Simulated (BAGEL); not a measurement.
# ZnHSBr (SMILES [SH][Zn][Br]) at HF/def2-SVPD (density fitting with qzvpp-jkfit)

Aim: the vertical singlet–triplet gap of ZnHSBr at HF/def2-SVPD (density fitting with qzvpp-jkfit), from 2 runs. 

The results are computed with BAGEL 1.2.2.

3 further runs of the same task are left out: 1 that didn't finish, 2 set aside as unsound or not needed. Runs told in other sessions of the task aren't counted.

**1. The structure to begin with**

The species is ZnHSBr (4 atoms), meant as a singlet with charge 0. SMILES: `[SH][Zn][Br]`. The shape is that of a PBE0-D4/def2-TZVP optimisation.

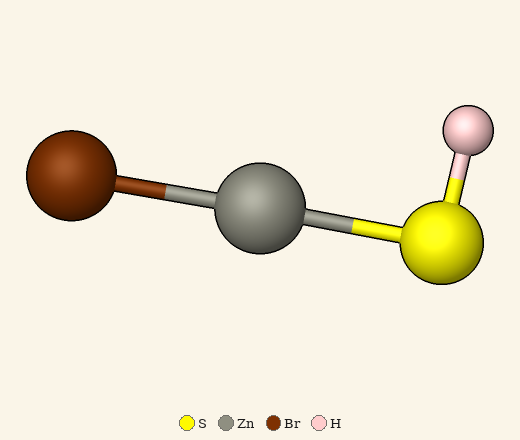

The structure, seen from a chosen angle (sulfur yellow, zinc grey, bromine brown, hydrogen pink).

**2. The energy at HF/def2-SVPD (density fitting with qzvpp-jkfit)**

Input file job.json:

```json
{ "bagel": [

{
  "title": "molecule",
  "basis": "def2-svpd.json",
  "df_basis": "qzvpp-jkfit",
  "angstrom": true,
  "geometry": [
    { "atom": "S", "xyz": [      -0.787100,       1.127200,      -0.893500 ] },
    { "atom": "Zn", "xyz": [       0.018900,      -0.640200,       0.042700 ] },
    { "atom": "Br", "xyz": [       0.831800,      -2.490800,       0.991900 ] },
    { "atom": "H", "xyz": [      -0.008000,       1.943500,      -0.161400 ] }
  ]
},

{
  "title": "hf"
},

{
  "title": "print",
  "file": "orbitals.molden",
  "orbitals": true
}

]}
```

The basis set def2-SVPD is read from a file made from the Basis Set Exchange's data (not shown).

Run with:

```console
BAGEL_NUM_THREADS=1 BAGEL job.json > job.out
```

Log:

```text
* using 1 threads per process

  ===============================================================
  ===============================================================

  *** Geometry ***

  { "atom" : "S", "xyz" : [     -1.487403,      2.130099,     -1.688470 ] },
  { "atom" : "Zn", "xyz" : [      0.035716,     -1.209803,      0.080691 ] },
  { "atom" : "Br", "xyz" : [      1.571874,     -4.706930,      1.874419 ] },
  { "atom" : "H", "xyz" : [     -0.015118,      3.672683,     -0.305002 ] },

  Number of auxiliary basis functions:      676

  Since a DF basis is specified, we compute 2- and 3-index integrals:
    o Being stored without compression. Storage requirement is 0.065 GB

  Number of basis functions:      110
  Number of electrons      :       82

    * METHOD: MOLECULE                             0.59

  *** RHF ***

  === Nuclear Repulsion ===
   450.5288453305

      * DIIS with orbital gradients will be used.

  === RHF iteration (def2-svpd.json) ===
      0      -4747.69014441          0.00775888           0.31
      1      -4747.75207107          0.00434559           0.30
      2      -4747.76685661          0.00091576           0.30
      3      -4747.76788130          0.00042284           0.31
      4      -4747.76808847          0.00009744           0.29
      5      -4747.76810149          0.00002984           0.28
      6      -4747.76810300          0.00001098           0.28
      7      -4747.76810323          0.00000242           0.28
      8      -4747.76810324          0.00000103           0.28
      9      -4747.76810324          0.00000048           0.30
     10      -4747.76810324          0.00000019           0.29
     11      -4747.76810324          0.00000006           0.30
     12      -4747.76810324          0.00000002           0.29
     13      -4747.76810324          0.00000001           0.30
    * SCF iteration converged.

    * Permanent dipole moment:
           (   -0.081250,    -0.386173,    -0.055502) a.u.

    * METHOD: HF                                   4.66

    * METHOD: PRINT                                0.03

  ===============================================================
```

Wall time 5.7 s (1 thread of Arm Neoverse V1, shared host); peak memory 0.23 GiB.

**3. The triplet, same level**

Input file input.json:

```json
{ "bagel": [

{
  "title": "molecule",
  "basis": "def2-svpd.json",
  "df_basis": "qzvpp-jkfit",
  "angstrom": true,
  "geometry": [
    { "atom": "S", "xyz": [   -0.787100,    1.127200,   -0.893500 ] },
    { "atom": "Zn", "xyz": [    0.018900,   -0.640200,    0.042700 ] },
    { "atom": "Br", "xyz": [    0.831800,   -2.490800,    0.991900 ] },
    { "atom": "H", "xyz": [   -0.008000,    1.943500,   -0.161400 ] }
  ]
},
{
  "title": "uhf",
  "nopen": 2
},
{
  "title": "print",
  "file": "orbitals.molden",
  "orbitals": true
}

]}
```

The basis set def2-SVPD is read from a file made from the Basis Set Exchange's data (not shown).

Run with:

```console
BAGEL_NUM_THREADS=1 BAGEL input.json > input.out
```

Log:

```text
* using 1 threads per process

  ===============================================================
  ===============================================================

  *** Geometry ***

  { "atom" : "S", "xyz" : [     -1.487403,      2.130099,     -1.688470 ] },
  { "atom" : "Zn", "xyz" : [      0.035716,     -1.209803,      0.080691 ] },
  { "atom" : "Br", "xyz" : [      1.571874,     -4.706930,      1.874419 ] },
  { "atom" : "H", "xyz" : [     -0.015118,      3.672683,     -0.305002 ] },

  Number of auxiliary basis functions:      676

  Since a DF basis is specified, we compute 2- and 3-index integrals:
    o Being stored without compression. Storage requirement is 0.065 GB

  Number of basis functions:      110
  Number of electrons      :       82

    * METHOD: MOLECULE                             0.61

  *** Open-shell HF ***

  === Nuclear Repulsion ===
   450.5288453305

      * DIIS with orbital gradients will be used.

  === UHF iteration (def2-svpd.json) ===
      0      -4747.50637647          0.01390989           0.63
      1      -4747.57697547          0.00810072           0.61
      2      -4747.59014996          0.00494225           0.60
      3      -4747.59522509          0.00075509           0.61
      4      -4747.59578599          0.00045515           0.61
      5      -4747.59602193          0.00016400           0.61
      6      -4747.59609920          0.00013191           0.61
      7      -4747.59617653          0.00010891           0.62
      8      -4747.59628822          0.00007306           0.61
      9      -4747.59634423          0.00005576           0.62
     10      -4747.59636839          0.00004744           0.61
     11      -4747.59639528          0.00003814           0.61
     12      -4747.59642009          0.00002680           0.61
     13      -4747.59643146          0.00001590           0.60
     14      -4747.59643483          0.00000886           0.60
     15      -4747.59643558          0.00000533           0.60
     16      -4747.59643578          0.00000294           0.63
     17      -4747.59643580          0.00000195           0.62
     18      -4747.59643582          0.00000130           0.62
     19      -4747.59643584          0.00000090           0.61
     20      -4747.59643585          0.00000049           0.62
     21      -4747.59643585          0.00000027           0.62
     22      -4747.59643585          0.00000019           0.62
     23      -4747.59643585          0.00000010           0.63
     24      -4747.59643585          0.00000006           0.62
     25      -4747.59643585          0.00000003           0.60
     26      -4747.59643585          0.00000002           0.59
     27      -4747.59643585          0.00000001           0.61
    * SCF iteration converged.

    * S^2 (UHF) is 2.0145

    * Permanent dipole moment:
           (    1.023845,    -1.714216,     1.151774) a.u.

    * METHOD: UHF                                 17.74

    * METHOD: PRINT                                0.03

  ===============================================================
```

It took 19 s on 1 thread of Arm Neoverse V1, shared host; peak memory 0.23 GiB.

**4. Results**

Level: HF/def2-SVPD (density fitting with qzvpp-jkfit).

```
                                        quantity           value
                           singlet: total energy  -4747.76810 Eh
                          singlet: dipole moment          1.01 D
                            singlet: HOMO energy       -10.44 eV
                            singlet: LUMO energy         1.05 eV
                          singlet: HOMO–LUMO gap        11.49 eV
                           triplet: total energy  -4747.59644 Eh
                          triplet: dipole moment          5.86 D
                                   triplet: ⟨S²⟩           2.014
vertical energy of the triplet above the singlet        4.671 eV
```

What this shows: At this shape the triplet lies 4.67 eV (108 kcal/mol) above the singlet.
